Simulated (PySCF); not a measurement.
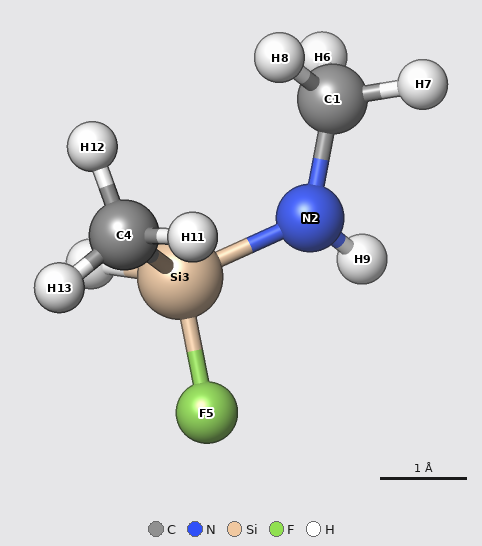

The starting structure (ball-and-stick view, seen at a tilt; atoms are numbered from 1 in the order of the input). Bond lengths as drawn: C–H 1.03 to 1.12 Å, C–N 1.42 Å, C–Si 1.93 Å, F–Si 1.63 Å, H–N 0.99 Å, H–Si 1.47 Å and N–Si 1.70 Å.

# Run report: C2H8FNSi, geometry relaxation

C2H8FNSi, computed with PBE0-D3(BJ)/def2-SVP geometry optimisation, gas phase (PySCF 2.14.0).

## Output
```
step   0  E = -524.55258452  max force = 0.074301
step   1  E = -524.56106845  max force = 0.015658
step   2  E = -524.56201775  max force = 0.004884
step   3  E = -524.56215041  max force = 0.001393
step   4  E = -524.56226412  max force = 0.004356
step   5  E = -524.56247259  max force = 0.006232
step   6  E = -524.56356296  max force = 0.007754
step   7  E = -524.56466309  max force = 0.009321
step   8  E = -524.56528420  max force = 0.007972
step   9  E = -524.56567071  max force = 0.004052
step  10  E = -524.56574032  max force = 0.002399
step  11  E = -524.56587959  max force = 0.002074
step  12  E = -524.56596422  max force = 0.000796
step  13  E = -524.56622833  max force = 0.002368
step  14  E = -524.56630583  max force = 0.001814
step  15  E = -524.56635686  max force = 0.001269
step  16  E = -524.56638797  max force = 0.001412
step  17  E = -524.56641696  max force = 0.001190
step  18  E = -524.56644387  max force = 0.000670
step  19  E = -524.56645768  max force = 0.000374
optimisation converged
```

## Trajectory as extended XYZ (Å, eV, eV/Å), 8 of the 20 frames kept, from step=0 to step=19
```
13
Properties=species:S:1:pos:R:3:forces:R:3 step=0 energy=-14273.80286
C    -1.7422    0.5426    0.1422   -0.5834   1.0569  -0.5478
N    -0.8538   -0.0513   -0.7966    0.3690   0.1449   0.7960
Si    0.5715   -0.8723   -0.3765    1.5216   0.8677   0.1130
C     1.7558    0.2912    0.6043   -3.8207  -0.2135   0.0604
F     1.2372   -1.2075   -1.8214    0.1595  -0.0896  -0.2010
H    -2.5273   -0.1270    0.4987   -0.2919  -0.3006   0.3634
H    -2.2588    1.4103   -0.3350    0.1251  -0.2166   0.3363
H    -1.1858    0.9415    0.9882    0.1085   0.1061   0.4430
H    -1.3192   -0.3462   -1.6157   -0.4784  -0.4837  -1.2390
H     0.4718   -2.1904    0.2668   -0.1422  -0.3655   0.3272
H     1.7413    1.2779    0.1743    0.0351   0.7258  -0.4790
H     1.4042    0.3959    1.6454    0.0821  -0.0739  -0.0014
H     2.7110   -0.0815    0.6151    2.9157  -1.1580   0.0289
13
Properties=species:S:1:pos:R:3:forces:R:3 step=3 energy=-14274.06317
C    -1.7402    0.6048    0.0924    0.0716   0.0420   0.0130
N    -0.8439   -0.0502   -0.8300   -0.0621  -0.0713   0.0154
Si    0.6411   -0.8330   -0.4523   -0.0317   0.0523   0.0187
C     1.6489    0.2029    0.7158   -0.0301   0.0147   0.0288
F     1.4084   -0.9951   -1.8808    0.0219   0.0120  -0.0279
H    -2.5078   -0.0621    0.5304    0.0023  -0.0075  -0.0051
H    -2.2679    1.4453   -0.3895    0.0054  -0.0074   0.0011
H    -1.1713    1.0346    0.9316    0.0042   0.0009   0.0082
H    -1.3037   -0.3680   -1.6767   -0.0093  -0.0180  -0.0312
H     0.5330   -2.2322    0.0671   -0.0015  -0.0004  -0.0231
H     1.6690    1.2561    0.3968   -0.0116  -0.0036  -0.0008
H     1.2542    0.1529    1.7431   -0.0036   0.0178  -0.0040
H     2.6837   -0.1682    0.7441    0.0445  -0.0316   0.0068
13
Properties=species:S:1:pos:R:3:forces:R:3 step=5 energy=-14274.07193
C    -1.7056    0.6207    0.1085   -0.0097   0.0609  -0.0126
N    -0.8763   -0.1027   -0.8228    0.0468  -0.0706   0.0736
Si    0.6394   -0.8369   -0.4803    0.1060   0.0564  -0.2116
C     1.6175    0.1914    0.7189   -0.3204   0.0450   0.1491
F     1.4261   -0.9072   -1.9117   -0.0366  -0.0166   0.0885
H    -2.4535   -0.0060    0.6315   -0.0069  -0.0035  -0.0097
H    -2.2506    1.4390   -0.3917   -0.0089   0.0022   0.0047
H    -1.0821    1.0916    0.8849   -0.0065  -0.0119  -0.0131
H    -1.3686   -0.4457   -1.6410   -0.0475   0.0030   0.0192
H     0.5822   -2.2604   -0.0291    0.0043  -0.0138  -0.0095
H     1.6125    1.2529    0.4310    0.0257   0.0127  -0.0359
H     1.2095    0.1105    1.7404    0.0224   0.0078  -0.0254
H     2.6528   -0.1595    0.7534    0.2312  -0.0717  -0.0172
13
Properties=species:S:1:pos:R:3:forces:R:3 step=8 energy=-14274.14844
C    -1.6731    0.7131    0.0934   -0.0302   0.0426   0.0515
N    -1.0141   -0.4447   -0.4594   -0.2186  -0.1358  -0.1655
Si    0.6615   -0.7236   -0.6342    0.2317  -0.0212   0.0385
C     1.6121    0.0438    0.7769    0.3488  -0.0465  -0.2346
F     1.2775   -0.0953   -2.0202   -0.0527   0.0409   0.1255
H    -2.1559    0.5045    1.0667    0.0007   0.0142  -0.0100
H    -2.4515    1.1085   -0.5811    0.0311   0.0070  -0.0181
H    -0.9567    1.5312    0.2545    0.0290   0.0190   0.0390
H    -1.6532   -1.0849   -0.9216    0.1133  -0.0001   0.0768
H     0.8925   -2.1879   -0.7735   -0.0988  -0.0070   0.0192
H     1.5045    1.1403    0.7644    0.0863   0.0007  -0.0014
H     1.2661   -0.3155    1.7562   -0.0307  -0.0820   0.0022
H     2.6936   -0.2018    0.6700   -0.4099   0.1682   0.0769
13
Properties=species:S:1:pos:R:3:forces:R:3 step=11 energy=-14274.16464
C    -1.6877    0.6967    0.0832    0.0140  -0.0230  -0.0068
N    -1.0205   -0.4881   -0.4038    0.0555   0.0661  -0.0175
Si    0.6632   -0.7010   -0.6306   -0.0716   0.0095   0.0128
C     1.6418    0.0471    0.7633   -0.0715   0.0015   0.0328
F     1.2101    0.0262   -1.9910    0.0174   0.0025  -0.0464
H    -2.1983    0.5307    1.0494   -0.0260  -0.0007  -0.0067
H    -2.4375    1.0771   -0.6313    0.0049   0.0185  -0.0036
H    -0.9632    1.5107    0.2384   -0.0007  -0.0109   0.0193
H    -1.6403   -1.1730   -0.8186   -0.0218  -0.0393   0.0315
H     0.8775   -2.1597   -0.8295    0.0303  -0.0030   0.0017
H     1.5262    1.1418    0.7905   -0.0436   0.0019   0.0094
H     1.3194   -0.3626    1.7328    0.0065   0.0194  -0.0003
H     2.7127   -0.1580    0.6391    0.1067  -0.0425  -0.0260
13
Properties=species:S:1:pos:R:3:forces:R:3 step=14 energy=-14274.17624
C    -1.7105    0.6684    0.0960   -0.0279   0.0419   0.0021
N    -1.0160   -0.4974   -0.3898   -0.0259  -0.0897   0.0353
Si    0.6656   -0.6882   -0.6370    0.0470   0.0056  -0.0522
C     1.6628    0.0878    0.7295    0.0260   0.0069  -0.0158
F     1.1824    0.0170   -2.0243   -0.0109  -0.0294   0.0620
H    -2.4051    0.4271    0.9206    0.0112  -0.0067  -0.0139
H    -2.2906    1.1891   -0.6879    0.0062  -0.0092  -0.0033
H    -0.9899    1.3987    0.4929    0.0062   0.0049   0.0113
H    -1.6245   -1.2261   -0.7472    0.0157   0.0480  -0.0111
H     0.9068   -2.1474   -0.8048   -0.0037   0.0048  -0.0157
H     1.4899    1.1746    0.7754    0.0422   0.0064  -0.0066
H     1.3915   -0.3401    1.7063    0.0071  -0.0217   0.0001
H     2.7410   -0.0758    0.5622   -0.0933   0.0383   0.0078
13
Properties=species:S:1:pos:R:3:forces:R:3 step=16 energy=-14274.17848
C    -1.7096    0.6579    0.1003   -0.0028  -0.0009  -0.0193
N    -1.0171   -0.5119   -0.3829    0.0273  -0.0079   0.0726
Si    0.6663   -0.6904   -0.6341   -0.0131   0.0065  -0.0120
C     1.6582    0.1023    0.7259   -0.0314  -0.0019   0.0158
F     1.1759    0.0181   -2.0194    0.0116   0.0045  -0.0239
H    -2.4461    0.4061    0.8830   -0.0057   0.0007   0.0029
H    -2.2411    1.2107   -0.6959   -0.0030   0.0030   0.0023
H    -0.9940    1.3606    0.5535   -0.0053  -0.0074  -0.0040
H    -1.6259   -1.2309   -0.7559   -0.0092   0.0090  -0.0313
H     0.9186   -2.1468   -0.8066    0.0049  -0.0003   0.0030
H     1.4777    1.1875    0.7744   -0.0087  -0.0006  -0.0002
H     1.4070   -0.3345    1.7043    0.0052   0.0054   0.0003
H     2.7334   -0.0411    0.5453    0.0303  -0.0101  -0.0061
13
Properties=species:S:1:pos:R:3:forces:R:3 step=19 energy=-14274.18037
C    -1.7168    0.6366    0.1027    0.0014  -0.0100  -0.0043
N    -1.0120   -0.5327   -0.3664   -0.0063   0.0126   0.0052
Si    0.6730   -0.6858   -0.6280    0.0019  -0.0039   0.0031
C     1.6544    0.1205    0.7308    0.0192   0.0013  -0.0075
F     1.1730    0.0278   -2.0152   -0.0039   0.0075  -0.0094
H    -2.5044    0.3736    0.8296   -0.0011   0.0003  -0.0011
H    -2.1897    1.2205   -0.7085   -0.0004   0.0019   0.0007
H    -1.0214    1.3132    0.6217    0.0004   0.0020   0.0004
H    -1.6123   -1.2252   -0.8002    0.0014  -0.0042  -0.0044
H     0.9485   -2.1374   -0.8049    0.0005  -0.0015   0.0049
H     1.4563    1.2025    0.7816   -0.0136  -0.0024   0.0061
H     1.4239   -0.3229    1.7111   -0.0097   0.0029   0.0016
H     2.7308   -0.0027    0.5376    0.0101  -0.0064   0.0046
```

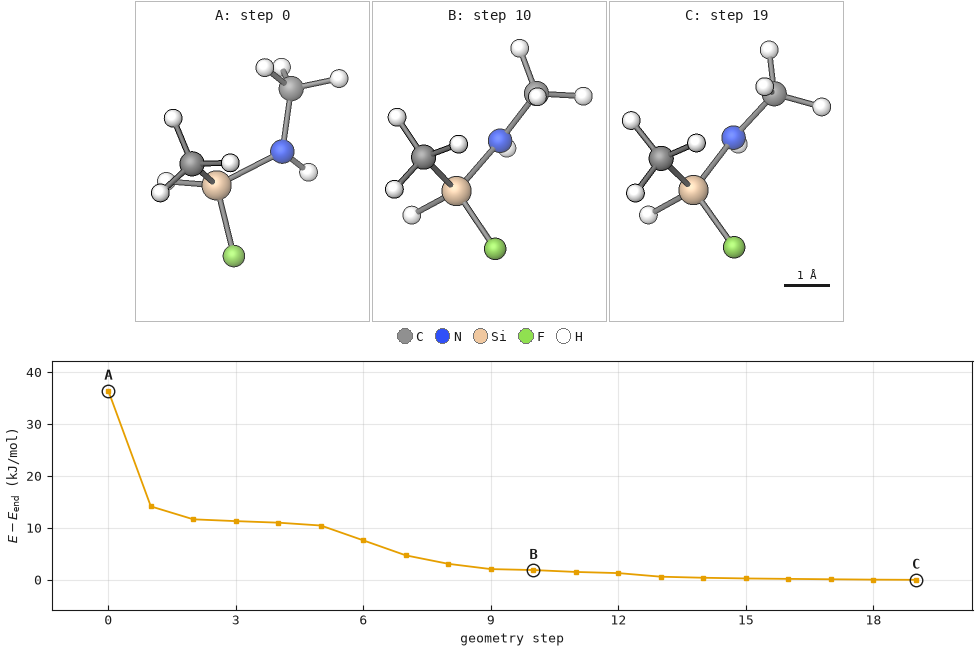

Frames of the relaxation (ball-and-stick view, seen at a tilt) above the curves, on which the letters mark them (steps are counted from 0).

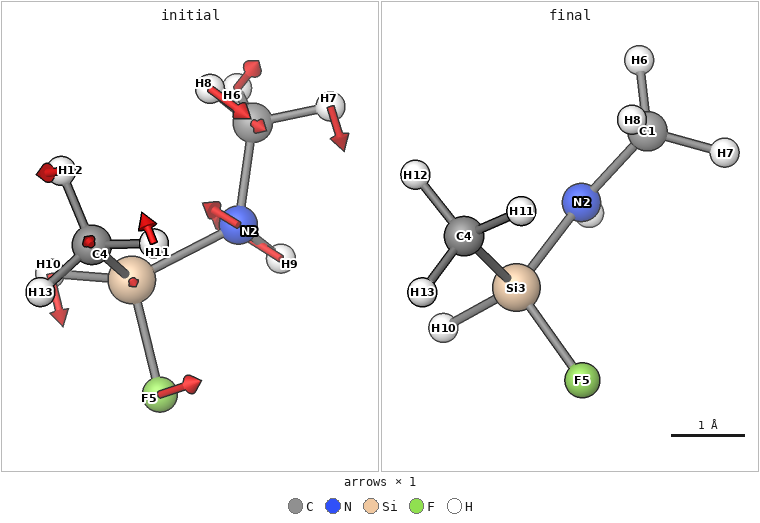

Before (left) and after (right) the relaxation, at one scale (ball-and-stick view, seen at a tilt). The red arrows give the displacements, at true length. The largest move after the best rigid fit is that of H9, 1.39 Å. By element the largest moves are H 1.39 Å, F 0.84 Å, N 0.72 Å, C 0.28 Å, Si 0.14 Å. Among the contacts that change: C4–H13 1.025 → 1.101 Å, Si3–C4 1.928 → 1.860 Å, N2–H9 0.987 → 1.014 Å, C4–H11 1.076 → 1.101 Å. Among the angles that change: N2–Si3–H10 119.0° → 106.7°, N2–Si3–F5 102.9° → 113.0°, N2–C1–H7 109.3° → 113.5°. The energy falls by 36.4 kJ/mol in 19 geometry steps. Largest force component: 3.8 eV/Å at the start, 0.019 eV/Å at the end. (Atoms are counted from 1 in the order of the input.)

This output came from the following input.

## The input
```
{"job": {"xc": "PBE0", "basis": "def2-SVP", "d3": "d3bj", "grid": 1, "shake": 0.01, "kind": "geom"}, "charge": 0, "multiplicity": 1}
C     -1.742190     0.542610     0.142180
N     -0.853820    -0.051330    -0.796640
Si     0.571450    -0.872330    -0.376470
C      1.755830     0.291160     0.604330
F      1.237250    -1.207520    -1.821410
H     -2.527280    -0.127030     0.498680
H     -2.258810     1.410260    -0.335020
H     -1.185770     0.941540     0.988160
H     -1.319210    -0.346170    -1.615720
H      0.471790    -2.190390     0.266830
H      1.741330     1.277890     0.174260
H      1.404250     0.395920     1.645380
H      2.711010    -0.081500     0.615130
```

The first line tells a small driver script what to run in PySCF; the rest is the geometry in Å.

Command:
```bash
OMP_NUM_THREADS=1 python <driver script> task.json out
```

## Results in brief

- outcome: converged
- total energy: −524.566458 hartree
- dipole moment: 2.06 D
- point group: C1
- hardware: 1 CPU thread, shared host
- wall time: 93 s
- peak memory: 0.48 GiB

Hardware used: one thread of Arm Neoverse V1. The machine was shared with other jobs.
